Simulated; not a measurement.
# O_N (−1) in a 54-atom cell of GaN (F-43m)

Wanted: the geometry of O_N at charge −1 in GaN (F-43m), and the states that it brings. We take a cell of 54 host atoms with 1 N taken out and 1 O put in.

Program: an electronic-structure code. Level of theory: plane-wave PAW DFT, r2SCAN; relaxation of all atoms of a supercell at fixed charge in a uniform background; PAW set soft_1. Results are calculated unless marked as measured.

**1. Set-up**

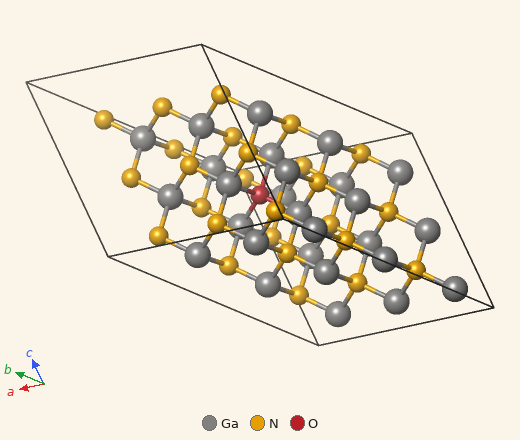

Start, viewed from a free direction; gallium grey, nitrogen orange, oxygen red.

The cell holds 54 atoms: 27 Ga, 26 N and 1 O. Its edges and angles: a = 9.542 Å, b = 9.542 Å, c = 9.542 Å, α = 60.0°, β = 60.0°, γ = 60.0°. It derives from GaN (space group F-43m). Nearest the centre at fractional (0.417, 0.417, 0.417): O28 at 0.00 Å, Ga29 at 1.95 Å, Ga45 at 1.95 Å, Ga33 at 1.95 Å, Ga27 at 1.95 Å, N46 at 3.18 Å, N34 at 3.18 Å, N16 at 3.18 Å. The cell carries charge −1.

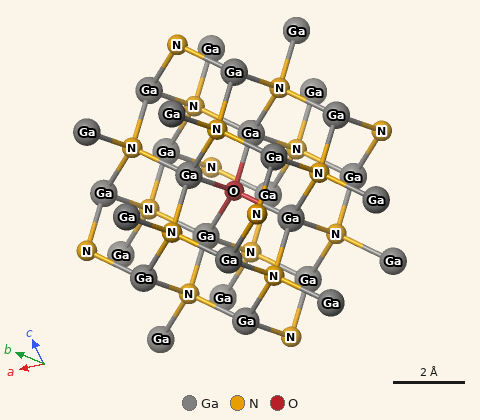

The atoms within 5 Å of the centre.

Coordinates:

```xyz
54
Lattice="0.0000 6.7473 6.7473 6.7473 0.0000 6.7473 6.7473 6.7473 0.0000" Properties=species:S:1:pos:R:3 pbc="T T T"
Ga    0.0000    0.0000    0.0000
N     1.1245    1.1245    1.1245
Ga    2.2491    2.2491    0.0000
N     3.3736    3.3736    1.1245
Ga    4.4982    4.4982    0.0000
N     5.6227    5.6227    1.1245
Ga    2.2491    0.0000    2.2491
N     3.3736    1.1245    3.3736
Ga    4.4982    2.2491    2.2491
N     5.6227    3.3736    3.3736
Ga    6.7473    4.4982    2.2491
N     7.8718    5.6227    3.3736
Ga    4.4982    0.0000    4.4982
N     5.6227    1.1245    5.6227
Ga    6.7473    2.2491    4.4982
N     7.8718    3.3736    5.6227
Ga    8.9964    4.4982    4.4982
N    10.1209    5.6227    5.6227
Ga    0.0000    2.2491    2.2491
N     1.1245    3.3736    3.3736
Ga    2.2491    4.4982    2.2491
N     3.3736    5.6227    3.3736
Ga    4.4982    6.7473    2.2491
N     5.6227    7.8718    3.3736
Ga    2.2491    2.2491    4.4982
N     3.3736    3.3736    5.6227
Ga    4.4982    4.4982    4.4982
O     5.6227    5.6227    5.6227
Ga    6.7473    6.7473    4.4982
N     7.8718    7.8718    5.6227
Ga    4.4982    2.2491    6.7473
N     5.6227    3.3736    7.8718
Ga    6.7473    4.4982    6.7473
N     7.8718    5.6227    7.8718
Ga    8.9964    6.7473    6.7473
N    10.1209    7.8718    7.8718
Ga    0.0000    4.4982    4.4982
N     1.1245    5.6227    5.6227
Ga    2.2491    6.7473    4.4982
N     3.3736    7.8718    5.6227
Ga    4.4982    8.9964    4.4982
N     5.6227   10.1209    5.6227
Ga    2.2491    4.4982    6.7473
N     3.3736    5.6227    7.8718
Ga    4.4982    6.7473    6.7473
N     5.6227    7.8718    7.8718
Ga    6.7473    8.9964    6.7473
N     7.8718   10.1209    7.8718
Ga    4.4982    4.4982    8.9964
N     5.6227    5.6227   10.1209
Ga    6.7473    6.7473    8.9964
N     7.8718    7.8718   10.1209
Ga    8.9964    8.9964    8.9964
N    10.1209   10.1209   10.1209
```

Known beforehand: the electronic dielectric constant, 6.00, and the static one, 10.56, computed on the host (DFPT, PBEsol, on the r2SCAN cell), and a cell off the functional's own equilibrium shifts the ionic part.

The cell's shortest repeat is 9.5 Å.

**2. Geometry, r2SCAN**

Random displacements of about 0.05 Å break the site symmetry at the start, so that the relaxation can reach a distorted minimum if there is one. Forces are taken on a 2×2×2 shifted mesh. The cell holds 1 electron more than the neutral one, with a uniform background that keeps it neutral on the whole.

qm1.relax/input.yaml

```yaml
crystal:
  lattice:
    - [0.0, 2.24909694, 2.24909694]
    - [2.24909694, 0.0, 2.24909694]
    - [2.24909694, 2.24909694, 0.0]
  atoms:
    - { symbol: Ga, position: [0.0, 0.0, 0.0] }
    - { symbol: "N", position: [0.25, 0.25, 0.25] }
  supercell: [3, 3, 3]
  defects: [{ substitution: { at: 27, symbol: O } }]
total_charge: -1
basis:
  ecutwfc: 500
  xc_grid: 2
hamiltonian:
  xc: r2scan
  pseudopotentials: { kind: paw, paw: { folder: soft_1 } }
kpoints:
  mp_grid: { grid: [2, 2, 2], shift: [0.5, 0.5, 0.5] }
scf:
  occupations: { method: fixed }
  max_iter: 100
output:
  forces: true
  charged_corrections:
    epsilon: 6.0
    static_epsilon: 10.56
    defect_position: [0.416667, 0.416667, 0.416667]
relax:
  f_tol: 0.02
  max_steps: 60
  random_displacement: { amplitude: 0.05, seed: 312 }
checkpoint:
  write: "../qm1.relax.run"
  compress: false
  write_wavefunctions: false
  write_every: 100000
```

On the command line:

```bash
$ dft run input.yaml --threads 8 --pin off --max-ram 18841MiB --backend cpu --events-out ev --progress --plain --runs-dir out
```

Numbers of over 12 decimals in the logs are rounded to 6 here.

Output:

```text
[... repeated set-up lines and file paths are left out, and long positions are rounded to six places ...]
Engine: dft, aarch64-unknown-linux-gnu
Pseudopotentials: kind: paw
Pseudopotential: Ga, paw, valence charge 13, recommended cutoff 500 eV (meta_gga), soft_1/Ga.paw
Pseudopotential: N, paw, valence charge 5, recommended cutoff 500 eV (meta_gga), soft_1/N.paw
Pseudopotential: O, paw, valence charge 6, recommended cutoff 500 eV (meta_gga), soft_1/O.paw
Functional definition: r2SCAN
  parameter k0 = 0.174
  parameter k1 = 0.065
  parameter a1 = 4.9479
  exchange = r2scan_x(k0 = k0, k1 = k1, a1 = a1)
  correlation = r2scan_c
Crystal: 54 atoms, lattice volume = 614.353 Å³
Basis set: ecut = 500 eV, 15593 PW (Γ), exchange–correlation on 144×144×144 points (8 copies of the dense FFT grid, shifted against one another)
Bands: 298, of which v1, the nominal top of the filled ones, is band 244 counted from 1 (243 counted from 0)
Symmetry: 1 space group operations
k-points: 4 of 8 (time reversal used)
Non-local potential: Ga, projectors of the file, l = 0: 2, l = 1: 2, l = 2: 3, l = 3: 1
Non-local potential: N, projectors of the file, l = 0: 2, l = 1: 2, l = 2: 1
Non-local potential: O, projectors of the file, l = 0: 2, l = 1: 2, l = 2: 1
PAW form: soft (Blöchl's): semilocal exchange-correlation on the pseudo side does not see the compensation charge
PAW frozen core: Ga, regenerated for the run's functional (the file was generated under x = pbe(κ = 0.804, μ = 0.219515), c = pbe(β = 0.066725))
PAW frozen core: N, regenerated for the run's functional (the file was generated under x = pbe(κ = 0.804, μ = 0.219515), c = pbe(β = 0.066725))
PAW frozen core: O, regenerated for the run's functional (the file was generated under x = pbe(κ = 0.804, μ = 0.219515), c = pbe(β = 0.066725))
PAW one-centre angular grid: Ga, 590 points (default); XC on 160 Gauss nodes
PAW one-centre angular grid: N, 302 points (default); XC on 160 Gauss nodes
PAW one-centre angular grid: O, 302 points (default); XC on 160 Gauss nodes
Initial density: superposition of atomic densities (chi_scale 0.1, normalization cell, long waves kept (reshape's long-wave potential 0.19 eV rms))
Initial wavefunctions: pseudopotential atomic-orbital guess
Functional: x = r2scan, c = r2scan; τ floored in thin density (d = 2e-4 eV/Å³)
SCF iter   1: F=—  HF=-112943.261088 eV  |F-HF|=—  |Δ(HF+E_count)|=         —  Δρ=1.13e-1  dr2=7.41e1  dr2_τ=7.99e0  ethr=3.10e-3  ⟨swp⟩=5.0  Hψ=3168  notcnv=0  defer=197
preconditioner: auto → Resta (q_TF=auto, 2.626 Å⁻¹)  ε∞=4.5  [insulator: Δε(μ)=0.595 eV  Ē_g=17.716 eV  n_scr=168 (ndim 8)  ℏωp=33.1 eV  f_vac=0.000  ε∞_Penn≈4.5]
SCF iter   2: F=—  HF=-112928.567392 eV  |F-HF|=—  |Δ(HF+E_count)|=    1.47e1  Δρ=5.03e-2  dr2=9.00e0  dr2_τ=1.23e0  ethr=3.10e-3  ⟨swp⟩=3.0  Hψ=2315  notcnv=0  defer=206
SCF iter   3: F=—  HF=-112929.576182 eV  |F-HF|=—  |Δ(HF+E_count)|=    1.01e0  Δρ=2.02e-2  dr2=1.78e0  dr2_τ=1.32e-1  ethr=1.84e-3  ⟨swp⟩=2.0  Hψ=1988  notcnv=0  defer=205
SCF iter   4: F=—  HF=-112929.554918 eV  |F-HF|=—  |Δ(HF+E_count)|=   2.13e-2  Δρ=6.55e-3  dr2=2.43e-1  dr2_τ=3.20e-2  ethr=3.66e-4  ⟨swp⟩=3.0  Hψ=1995  notcnv=0  defer=208
SCF iter   5: F=—  HF=-112929.538258 eV  |F-HF|=—  |Δ(HF+E_count)|=   1.67e-2  Δρ=2.41e-3  dr2=2.04e-2  dr2_τ=1.19e-3  ethr=4.98e-5  ⟨swp⟩=3.0  Hψ=2293  notcnv=0  defer=208
SCF iter   6: F=—  HF=-112929.551672 eV  |F-HF|=—  |Δ(HF+E_count)|=   1.34e-2  Δρ=4.34e-4  dr2=1.41e-3  dr2_τ=5.87e-5  ethr=4.19e-6  ⟨swp⟩=2.0  Hψ=1985  notcnv=0  defer=208
SCF iter   7: F=—  HF=-112929.551702 eV  |F-HF|=—  |Δ(HF+E_count)|=   3.03e-5  Δρ=1.90e-4  dr2=1.89e-4  dr2_τ=1.92e-5  ethr=2.88e-7  ⟨swp⟩=2.0  Hψ=1985  notcnv=0  defer=208
SCF iter   8: F=—  HF=-112929.551596 eV  |F-HF|=—  |Δ(HF+E_count)|=   1.06e-4  Δρ=5.62e-5  dr2=1.02e-5  dr2_τ=4.31e-7  ethr=3.87e-8  ⟨swp⟩=2.0  Hψ=1977  notcnv=0  defer=208
SCF iter   9: F=-112929.551621 eV  HF=-112929.551622 eV  |F-HF|=1.39e-6  |Δ(HF+E_count)|=   2.60e-5  Δρ=2.06e-5  dr2=2.28e-6  dr2_τ=2.58e-7  ethr=2.05e-9  ⟨swp⟩=4.0  Hψ=3889  notcnv=0
SCF 1 converged in 9 iterations: F = -112929.551621 eV  dr2 = 2.28e-6
  greatest PAW one-centre occupation: 0.994 electrons in one spin orbital (limit 2), on the Ga atom at site 44 (counted from 0), in its partial waves of l = 2
relax step   1: F+E_penalty+E_count = -112929.55162108 eV  Δ(F+E_penalty+E_count) = +0.000e0 eV  max|allowed force component| = 1.640e0 eV/Å  Δτ_max = 0.0000 Å  (9 SCF iters, dr2 threshold 1.00e-5 eV, accepted)
[... the SCF cycles and remarks between the steps are left out from here to the last step ...]
relax step   2: F+E_penalty+E_count = -112930.56147924 eV  Δ(F+E_penalty+E_count) = -1.010e0 eV  max|allowed force component| = 8.460e-1 eV/Å  Δτ_max = 0.0482 Å  (6 SCF iters, dr2 threshold 1.00e-4 eV, accepted)
relax step   3: F+E_penalty+E_count = -112930.91008727 eV  Δ(F+E_penalty+E_count) = -3.486e-1 eV  max|allowed force component| = 3.233e-2 eV/Å  Δτ_max = 0.0450 Å  (6 SCF iters, dr2 threshold 4.47e-5 eV, accepted)
relax step   4: F+E_penalty+E_count = -112930.91009252 eV  Δ(F+E_penalty+E_count) = -5.247e-6 eV  max|allowed force component| = 3.222e-2 eV/Å  Δτ_max = 0.0000 Å  (4 SCF iters, accepted)
SCF iter   1: F=—  HF=-112930.910099 eV  |F-HF|=—  |Δ(HF+E_count)|=         —  Δρ=5.18e-4  dr2=6.71e-4  dr2_τ=2.80e-3  ethr=2.11e-6  ⟨swp⟩=3.0  Hψ=2324  notcnv=0  defer=208
SCF iter   2: F=—  HF=-112930.910670 eV  |F-HF|=—  |Δ(HF+E_count)|=   5.72e-4  Δρ=2.63e-4  dr2=1.53e-4  dr2_τ=3.19e-6  ethr=1.38e-7  ⟨swp⟩=2.0  Hψ=2281  notcnv=0  defer=208
SCF iter   3: F=—  HF=-112930.910675 eV  |F-HF|=—  |Δ(HF+E_count)|=   4.38e-6  Δρ=4.41e-5  dr2=8.99e-6  dr2_τ=8.29e-7  ethr=3.14e-8  ⟨swp⟩=2.0  Hψ=1977  notcnv=0  defer=191
SCF iter   4: F=—  HF=-112930.910641 eV  |F-HF|=—  |Δ(HF+E_count)|=   3.33e-5  Δρ=2.38e-5  dr2=2.67e-6  dr2_τ=3.32e-7  ethr=1.84e-9  ⟨swp⟩=2.0  Hψ=1977  notcnv=0  defer=191
SCF iter   5: F=—  HF=-112930.910641 eV  |F-HF|=—  |Δ(HF+E_count)|=   2.76e-7  Δρ=7.85e-6  dr2=3.15e-7  dr2_τ=1.64e-8  ethr=5.48e-10  ⟨swp⟩=2.0  Hψ=1977  notcnv=0  defer=191
SCF iter   6: F=-112930.910641 eV  HF=-112930.910641 eV  |F-HF|=5.05e-9  |Δ(HF+E_count)|=   5.55e-8  Δρ=2.11e-6  dr2=2.75e-8  dr2_τ=3.24e-9  ethr=2.05e-11  ⟨swp⟩=4.0  Hψ=3888  notcnv=0
SCF 5 converged in 6 iterations: F = -112930.910641 eV  dr2 = 2.75e-8
relax step   5: F+E_penalty+E_count = -112930.91064106 eV  Δ(F+E_penalty+E_count) = -5.485e-4 eV  max|allowed force component| = 1.474e-2 eV/Å  Δτ_max = 0.0057 Å  (6 SCF iters, accepted)
NSCF: frozen V_eff on 4 k-points
the band table was solved once a step of the walk had ended and its energy, with any forces and stress, was formed, with the checks that follow a solve (4615 applications of the Hamiltonian). They found nothing against the state; [...]
iter 1 solved again at ethr=5.69e-12 eV; its pass at ethr=3.10e-3 eV (dr2=2.78e-8 eV) is discarded
SCF iter   1: F=—  HF=-112930.910641 eV  |F-HF|=—  |Δ(HF+E_count)|=         —  Δρ=2.11e-6  dr2=2.75e-8  dr2_τ=3.24e-9  ethr=5.69e-12  ⟨swp⟩=1.0  Hψ=3312  notcnv=0
SCF iter   2: F=-112930.910641 eV  HF=-112930.910641 eV  |F-HF|=4.37e-9  |Δ(HF+E_count)|=   3.06e-9  Δρ=1.00e-6  dr2=6.25e-9  dr2_τ=5.09e-10  ethr=5.64e-12  ⟨swp⟩=3.0  Hψ=3156  notcnv=0
SCF 6 converged in 2 iterations: F = -112930.910641 eV  dr2 = 6.25e-9
NSCF: frozen V_eff on 4 k-points
the band table was solved once a step of the walk had ended and its energy, with any forces and stress, was formed, with the checks that follow a solve (3591 applications of the Hamiltonian). They found nothing against the state; [...]
SCF converged after 2 iterations
Free energy (F): -112930.910641 eV
Harris-Foulkes:  -112930.910641 eV  (|F-HF|=4.37e-9)
Internal energy: -112930.910641 eV  (E = F + TS)
E sigma→0 (E₀):  -112930.910641 eV
Fermi energy:    13.016173 eV
--- Per-component energies (eV) ---
  E_band       = -413.462056
  E_kinetic    = 6557.525319
  E_local      = -38262.970971  (includes V_loc(G=0)·N_el)
  E_nonlocal   = -1416.699603
  E_hartree    = 24267.178614
  E_xc         = -3155.134315
  E_vxc        = -3821.714369  (∫ρ·V_xc dr)
  E_paw        = -57844.070886  (= ΣΔE_a)
  E_vpaw       = -12213.576767  (= ΣTr[D̂ρ^β])
  E_aug_tail   = 0.000691  (compensation charges beyond the density's cutoff)
  E_vtau       = 209.616709  (kinetic-family band-sum trace: ∫τ·v_τ [+ j·A + Jᵃ·Aᵃ] dr)
  E_ewald      = -43058.306100
  E_core_change = -18.433390  (= ΣΔE_core)
  E_smearing   = -0.000000  (= −TS)
  E_closure    = 0.000000  (closes the sum)
  E_deformation_potential = -18.069156  (in the stress; not in F)
  Σ components = -112930.910641   (vs F -112930.910641, Δ=0.00e0)
--- Forces (eV/Å), atoms counted from 1 ---
  atom   1  Ga    -0.00121461     0.00002034     0.00067376
  atom   2  N      0.00200177    -0.00215063    -0.00147015
  [... 9 atoms left out ...]
  atom  12  N     -0.00985124     0.00510008    -0.00373365
  [... 3 atoms left out ...]
  atom  16  N     -0.00146800     0.00152788     0.00908817
  [... 10 atoms left out ...]
  atom  27  Ga    -0.00117248     0.00535865    -0.01381254
  atom  28  O      0.00190547     0.00301170     0.00082920
  atom  29  Ga    -0.01057299    -0.00540645    -0.01294978
  atom  30  N      0.00704124     0.00598653    -0.00967581
  [... 2 atoms left out ...]
  atom  33  Ga    -0.00332037    -0.00243337     0.01132430
  atom  34  N     -0.01037005    -0.01482716     0.00142727
  [... 10 atoms left out ...]
  atom  45  Ga    -0.00173948    -0.00384332     0.00450278
  atom  46  N     -0.00941702    -0.00771159     0.00392343
  [... 8 atoms left out ...]
  max |Σ_I F_I| component: 5.18e-3 eV/Å
--- Charged-cell corrections in eV (Makov–Payne, q = -1.000 e, ε = 10.560) ---
  F (periodic)     = -112930.910641  (uncorrected; the corrections below are reported, never added to it)
  E_corr1          = +0.231646  (monopole, q²α_M/2εL)
  F Makov-Payne    = -112930.678995  (F + E_corr1; no measured alignment; for a localised charge, not one spread in a band: unchecked)
  no potential alignment in this run, which stands beside a crystal: run the host's input off dft write-host-input, and read the two finished runs by dft place-levels (neither reads a slab, a wire or a sheet, whose cell leaves a vacuum)
--- Band table (eV) ---
  k-point 0: bands = ["-10.7511", "-7.2232", "-6.7698", "-6.5947", [... 290 left out ...] "18.7961", "18.9427", "20.0247", "20.0254"]
  k-point 1: bands = ["-10.7509", "-7.0463", "-6.8903", "-6.7449", [... 290 left out ...] "18.4474", "19.0993", "19.2623", "19.5970"]
  [... further k-points left out ...]
--- Relaxed structure (5 steps of the walk, 5 accepted, 0 SCFs on fresh bases) ---
  F+E_penalty+E_count = -112930.91064106 eV   max|allowed force component| = 1.474e-2 eV/Å
  atoms:
    - { symbol: Ga, position: [0.000195, -0.000602, 0.000382] }
    - { symbol: N, position: [0.083681, 0.082820, 0.083873] }
    [... 9 atoms left out ...]
    - { symbol: N, position: [0.082928, 0.416420, 0.750553] }
    [... 3 atoms left out ...]
    - { symbol: N, position: [0.082845, 0.749476, 0.417416] }
    [... 10 atoms left out ...]
    - { symbol: Ga, position: [0.331388, 0.330784, 0.331557] }
    - { symbol: O, position: [0.417021, 0.416244, 0.417300] }
    - { symbol: Ga, position: [0.331408, 0.330769, 0.673748] }
    - { symbol: N, position: [0.417349, 0.416555, 0.750320] }
    [... 2 atoms left out ...]
    - { symbol: Ga, position: [0.331283, 0.672617, 0.331790] }
    - { symbol: N, position: [0.417225, 0.749265, 0.417686] }
    [... 10 atoms left out ...]
    - { symbol: Ga, position: [0.673451, 0.330595, 0.331722] }
    - { symbol: N, position: [0.750100, 0.416449, 0.417641] }
    [... 8 atoms left out ...]
```

The job ended after 2.3 min (8 threads of Arm Neoverse V2, shared host; peak memory 4.8 GiB).

Step by step:

```tsv
step	energy less that of the first step (eV)	largest force component (eV/Å)
1	0.0000	1.6395
2	-1.0099	0.8460
3	-1.3585	0.0323
4	-1.3585	0.0322
5	-1.3590	0.0147
```

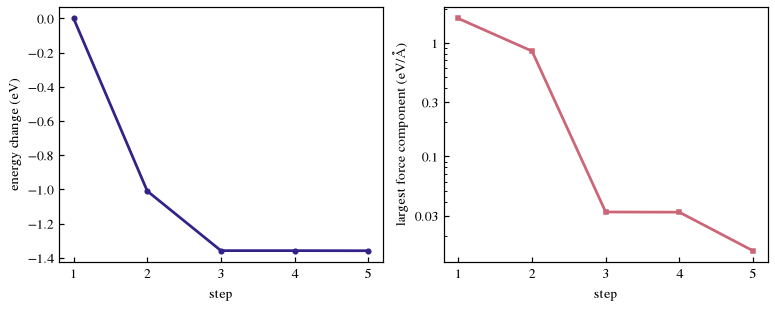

Energy and largest force along the relaxation.

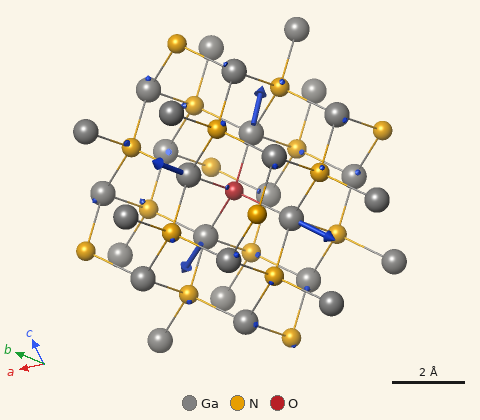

Displacements in the relaxation from the typed sites near the centre, exaggerated, the mean shift taken out; the longest in the cell stands for 0.05 Å.

The atoms that moved most (Å, from the sites as typed, ahead of the random displacement, the mean shift of all atoms taken out):

```tsv
atom	dx	dy	dz	length
Ga29	0.031	0.030	-0.028	0.052
Ga45	-0.029	0.030	0.030	0.051
Ga33	0.030	-0.029	0.029	0.051
Ga27	-0.029	-0.030	-0.028	0.050
N30	0.002	0.002	0.006	0.007
N34	0.003	0.006	0.001	0.007
N46	0.006	0.003	0.002	0.007
Ga47	-0.002	0.005	-0.002	0.006
```

The largest force component ends at 0.0147 eV/Å, within the tolerance of 0.02 eV/Å. The energy fell by 1.36 eV, counted from the randomly displaced start.

Neighbours of O28 at the end:

```tsv
atom	distance (Å)
Ga33	1.997
Ga45	1.998
Ga29	1.998
Ga27	2.001
N34	3.181
N30	3.181
N46	3.181
N24	3.184
N32	3.184
N44	3.184
N12	3.184
N40	3.184
N16	3.184
N22	3.186
N26	3.186
N10	3.187
```

(Continued in part 2 of 2.)

[Logs are printed without paths, hosts, clocks, repeated set-up lines and the standing remarks that a program may print on its own settings, such as how far it seeks lower states.]

[Hosts, paths, dates, database ids (printed as entryN), source tags and the programs' standing remarks are cut or masked in the printed files.]

[A defect's name tells the site on which it was built; relaxed atoms can leave that site.]

[For some hosts the program warned that the k-mesh of the response run may be too coarse for force constants and the static dielectric constant; such warnings are not shown here.]
